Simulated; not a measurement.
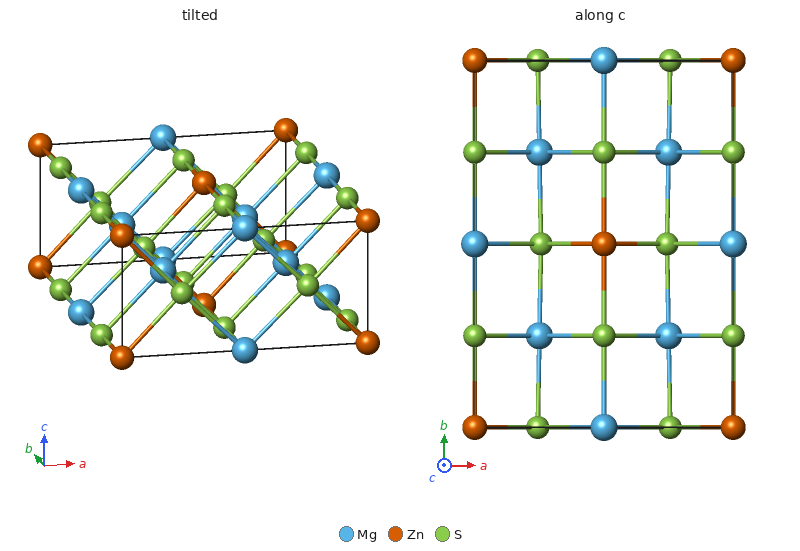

Figure: ball-and-stick view slightly off an axis and along the c axis. Thin lines show the conventional unit cell, with boundary atoms drawn in all their periodic places.

Mg3ZnS4, space group Cmmm (No. 65), a = 7.344 Å, b = 10.427 Å, c = 3.676 Å, α = 90.00°, β = 90.00°, γ = 90.00°. The structure was taken from a structure type filled with these elements by a generator (whether the compound takes this form wasn't checked). Earlier steps of the study, as a rule a relaxation of our own, may have changed the cell and positions, so they can lie some per cent off the listed ones. The program was used for an electronic-structure calculation on it.

This one geometry was computed with an electronic-structure code (DFT, plane waves, PAW) at three levels of theory: PBE, LDA and r2SCAN.

Question: Which level gives the highest pressure at this volume, and what does that say about its equilibrium volume?

Answer: Highest: PBE (0.0 GPa), which points to the largest equilibrium volume. Lowest, with the smallest volume: LDA (-5.0 GPa). Levels within 0.5 GPa of each other can't be told apart.

Question: How does the band gap change with the level of theory?

Answer: LDA: a gap of 1.00 eV, indirect; PBE: a gap of 1.23 eV, indirect; r2SCAN: a gap of 1.77 eV, indirect.

Question: Collect the results in a table.

Answer:
| level | cutoff (eV) | k-mesh of the run's cell | gap (eV) | pressure (GPa) |
| --- | --- | --- | --- | --- |
| PBE | 420 | 6×6×8 | 1.23 | 0.0 |
| LDA | 420 | 6×6×8 | 1.00 | -5.0 |
| r2SCAN | 500 | 6×6×8 | 1.77 | -1.5 |

Gaps are taken on the k-mesh, the band path or extra points of each run.

Wall times with 8 atoms in the input: LDA single point, 72 s; PBE single point, 73 s; r2SCAN single point, 1.9 min. They ran on 4 threads of Intel Xeon Platinum 8259CL (Skylake/Cascade Lake). Launch command: `dft run input.yaml --threads 4 --pin off --max-ram 8192MiB --backend cpu --events-out ev --progress --plain --runs-dir out`. This isn't a like-for-like benchmark. The hosts were shared, and the program was a development build.
